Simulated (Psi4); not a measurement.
## Single-point calculation of CH₄O₂

- system: CH₄O₂, SMILES OCO
- method: BP86/6-311+G**, RKS (Psi4 1.11)

The geometry comes from this level: PBE0-D4/def2-TZVP.

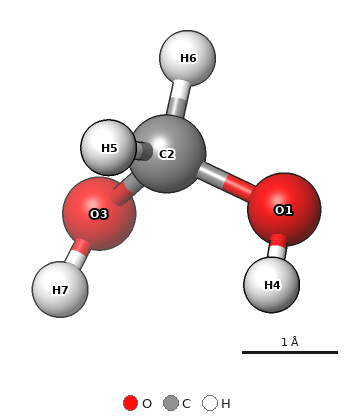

**Figure 1.** The structure (ball-and-stick view, seen at a tilt; atoms are numbered from 1 in the order of the input). Bond lengths as drawn: C–H 1.09 to 1.10 Å, C–O 1.40 Å and H–O 0.96 Å.

Input file (ch4o2.py):
```python
import psi4

psi4.set_memory(1600000000)
psi4.set_num_threads(1)
psi4.core.set_output_file('psi4.out', False)

geom = psi4.geometry("""
0 1
O     -2.22925322    -0.83616602    -0.21550437
C     -0.10739314     0.49654444     0.61606961
O      2.12284274    -0.91623371     0.60682885
H     -2.21113074    -0.93380816    -2.02778952
H      0.13180840     2.24616627    -0.47921565
H     -0.47124100     0.96759647     2.58718624
H      2.76438586    -1.02408038    -1.08757518
units au
symmetry c1
""")

options = {'puream': True, 'scf_type': 'pk', 'dft_radial_points': 75, 'dft_spherical_points': 302}
psi4.set_options(options)

E, wfn = psi4.energy("bp86/6-311+G**", molecule=geom, return_wfn=True)
print(f'bp86/6-311+G** energy: {E:.10f} Eh')
```

Command:
```bash
python ch4o2.py
```

Output:
```
=> Loading Basis Set <=

    Name: 6-311+G**
    Role: ORBITAL
    Keyword: BASIS

         ---------------------------------------------------------
                                   SCF
                              RKS Reference
                        1 Threads,   1525 MiB Core
         ---------------------------------------------------------

  ==> Geometry <==

    Molecular point group: c1
    Full point group: C1

    Geometry (in Bohr), charge = 0, multiplicity = 1:

       Center              X                  Y                   Z               Mass
    ------------   -----------------  -----------------  -----------------  -----------------
         O           -2.171460982070    -0.402914041165    -0.478654365243    15.994914619570
         C           -0.049600902070     0.929796418835     0.352919614757    12.000000000000
         O            2.180634977930    -0.482981731165     0.343678854757    15.994914619570
         H           -2.153338502070    -0.500556181165    -2.290939515243     1.007825032230
         H            0.189600637930     2.679418248835    -0.742365645243     1.007825032230
         H           -0.413448762070     1.400848448835     2.324036244757     1.007825032230
         H            2.822178097930    -0.590828401165    -1.350725175243     1.007825032230

  Running in c1 symmetry.

  Rotational constants: A =      1.45938  B =      0.33372  C =      0.30013 [cm^-1]
  Rotational constants: A =  43751.09551  B =  10004.57786  C =   8997.54175 [MHz]
  Nuclear repulsion =   81.552904940146320

  Charge       = 0
  Multiplicity = 1
  Electrons    = 26
  Nalpha       = 13
  Nbeta        = 13

  ==> Algorithm <==

  SCF Algorithm Type is PK.
  DIIS enabled.
  MOM disabled.
  Fractional occupation disabled.
  Guess Type is SAD.
  Energy threshold   = 1.00e-06
  Density threshold  = 1.00e-06
  Integral threshold = 1.00e-12

  ==> Primary Basis <==

  Basis Set: 6-311+G**
    Blend: 6-311+G**
    Number of shells: 46
    Number of basis functions: 90
    Number of Cartesian functions: 93
    Spherical Harmonics?: true
    Max angular momentum: 2

  ==> DFT Potential <==

   => LibXC <=

    Version 7.1.2

   => Composite Functional: BP86 <=

    BP86 GGA Exchange-Correlation Functional

    Deriv               =              1
    GGA                 =           TRUE
    Meta                =          FALSE

    Exchange Hybrid     =          FALSE
    MP2 Hybrid          =          FALSE

   => Exchange Functionals <=

    1.0000     XC_GGA_X_B88

   => Correlation Functionals <=

    1.0000     XC_GGA_C_P86

   => LibXC Density Thresholds  <==

    XC_GGA_C_P86:  1.00E-15
    XC_GGA_X_B88:  1.00E-15

   => Molecular Quadrature <=

    Radial Scheme          =       TREUTLER
    Pruning Scheme         =           NONE
    Nuclear Scheme         =       TREUTLER

    Blocking Scheme        =         OCTREE
    BS radius alpha        =              1
    Pruning alpha          =              1
    Radial Points          =             75
    Spherical Points       =            302
    Total Points           =         153122
    Total Blocks           =           1184
    Max Points             =            256
    Max Functions          =             90
    Weights Tolerance      =       1.00E-15

  ==> Integral Setup <==

  Using in-core PK algorithm.
   Calculation information:
      Number of atoms:                   7
      Number of AO shells:              46
      Number of primitives:             81
      Number of atomic orbitals:        93
      Number of basis functions:        90

      Integral cutoff                 1.00e-12
      Number of threads:                 1

  Performing in-core PK
  Using 16773120 doubles for integral storage.
  We computed 570964 shell quartets total.
  Whereas there are 584821 unique shell quartets.

  ==> DiskJK: Disk-Based J/K Matrices <==

    J tasked:                  Yes
    K tasked:                   No
    wK tasked:                  No
    Memory [MiB]:              784
    Schwarz Cutoff:          1E-12

  Cached 100.0% of DFT collocation blocks in 0.351 [GiB].

  Minimum eigenvalue in the overlap matrix is 2.0282657509E-03.
  Reciprocal condition number of the overlap matrix is 2.5129729998E-04.
    Using symmetric orthogonalization.

  ==> Pre-Iterations <==

  SCF Guess: Superposition of Atomic Densities via on-the-fly atomic UHF (no occupation information).

   -------------------------
    Irrep   Nso     Nmo
   -------------------------
     A         90      90
   -------------------------
    Total      90      90
   -------------------------

  ==> Iterations <==

                        Total Energy        Delta E     RMS |[F,P]|

   @RKS iter SAD:  -190.58887364482663   -1.90589e+02   0.00000e+00
   @RKS iter   1:  -190.65699896562236   -6.81253e-02   1.05999e-02 ADIIS/DIIS
   @RKS iter   2:  -189.37252737129631    1.28447e+00   2.18248e-02 ADIIS/DIIS
   @RKS iter   3:  -191.00575546106623   -1.63323e+00   1.55218e-03 ADIIS/DIIS
   @RKS iter   4:  -191.00797675994301   -2.22130e-03   1.40139e-03 ADIIS/DIIS
   @RKS iter   5:  -191.01428803327570   -6.31127e-03   1.68942e-04 ADIIS/DIIS
   @RKS iter   6:  -191.01438239370302   -9.43604e-05   3.74060e-05 DIIS
   @RKS iter   7:  -191.01438673384695   -4.34014e-06   3.92798e-06 DIIS
   @RKS iter   8:  -191.01438678170092   -4.78540e-08   7.64843e-07 DIIS
  Energy and wave function converged.

  ==> Post-Iterations <==

   Electrons on quadrature grid:
      Ntotal   =   25.9999888416 ; deviation = -1.116e-05

    Orbital Energies [Eh]
    ---------------------

    Doubly Occupied:

       1A    -18.779393     2A    -18.779379     3A     -9.992465
       4A     -0.991534     5A     -0.931306     6A     -0.629013
       7A     -0.497480     8A     -0.483126     9A     -0.422964
      10A     -0.336443    11A     -0.315432    12A     -0.262288
      13A     -0.256851

    Virtual:

      14A     -0.027264    15A      0.016499    16A      0.025005
      17A      0.044838    18A      0.103767    19A      0.124830
      20A      0.132528    21A      0.146673    22A      0.157336
      23A      0.165138    24A      0.179216    25A      0.208125
      26A      0.209335    27A      0.221999    28A      0.243710
      29A      0.256297    30A      0.271191    31A      0.326649
      32A      0.404940    33A      0.451415    34A      0.476694
      35A      0.498461    36A      0.571737    37A      0.587407
      38A      0.594165    39A      0.813753    40A      0.857426
      41A      0.895307    42A      0.932809    43A      0.987509
      44A      1.045164    45A      1.064797    46A      1.142046
      47A      1.211719    48A      1.307316    49A      1.314181
      50A      1.342440    51A      1.395726    52A      1.437359
      53A      1.507741    54A      1.510381    55A      1.573123
      56A      1.677633    57A      1.707040    58A      1.815987
      59A      1.828707    60A      1.940340    61A      2.013137
      62A      2.049320    63A      2.293785    64A      2.335665
      65A      2.413622    66A      2.423220    67A      2.627166
      68A      2.674952    69A      2.679320    70A      2.862626
      71A      2.940567    72A      2.954618    73A      3.021819
      74A      3.164615    75A      3.237225    76A      3.265694
      77A      3.578725    78A      3.754798    79A      3.793520
      80A      3.873741    81A      3.902832    82A      4.868431
      83A      4.896610    84A      5.161243    85A      5.234354
      86A      5.423171    87A      5.645047    88A     23.510689
      89A     49.450430    90A     49.486718

    Final Occupation by Irrep:
              A
    DOCC [    13 ]
    NA   [    13 ]
    NB   [    13 ]

  @RKS Final Energy:  -191.01438678170092

   => Energetics <=

    Nuclear Repulsion Energy =             81.5529049401463197
    One-Electron Energy =                -422.4918488838432609
    Two-Electron Energy =                 174.0582362582567839
    DFT Exchange-Correlation Energy =     -24.1336790962607921
    Empirical Dispersion Energy =           0.0000000000000000
    VV10 Nonlocal Energy =                  0.0000000000000000
    Total Energy =                       -191.0143867817009209

Computation Completed

Properties will be evaluated at   0.000000,   0.000000,   0.000000 [a0]

Properties computed using the SCF density matrix

 Multipole Moments:

 ------------------------------------------------------------------------------------
     Multipole            Electronic (a.u.)      Nuclear  (a.u.)        Total (a.u.)
 ------------------------------------------------------------------------------------

 L = 1.  Multiply by 2.5417464519 to convert [e a0] to [Debye]
 Dipole X            :         -0.0212497            0.2207780            0.1995283
 Dipole Y            :         -0.9807440            1.4804944            0.4997505
 Dipole Z            :          0.0165979           -1.0222805           -1.0056826
 Magnitude           :                                                    1.1405962

 ------------------------------------------------------------------------------------

	total time  =          5 seconds =       0.08 minutes
```

Standard output:
```
bp86/6-311+G** energy: -191.0143867817 Eh
```

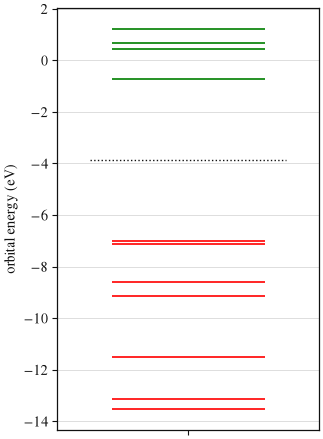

**Figure 2.** Orbital energies near the frontier; the dotted line parts filled from empty levels, and levels within 0.02 eV of each other stand side by side. Highest filled −6.99 eV, lowest empty −0.74 eV, 6.25 eV apart.

Results in brief:

```json
{"quantity": "outcome", "value": "converged"}
{"quantity": "total energy", "value": "−191.014387 hartree"}
{"quantity": "basis functions", "value": "90"}
{"quantity": "HOMO", "value": "−6.99 eV"}
{"quantity": "LUMO", "value": "−0.74 eV"}
{"quantity": "dipole moment", "value": "2.90 D"}
{"quantity": "hardware", "value": "1 thread of Intel Xeon @ 2.70GHz, 189 GiB of memory available, shared host"}
{"quantity": "wall time", "value": "7.5 s"}
{"quantity": "peak memory", "value": "0.69 GiB"}
```
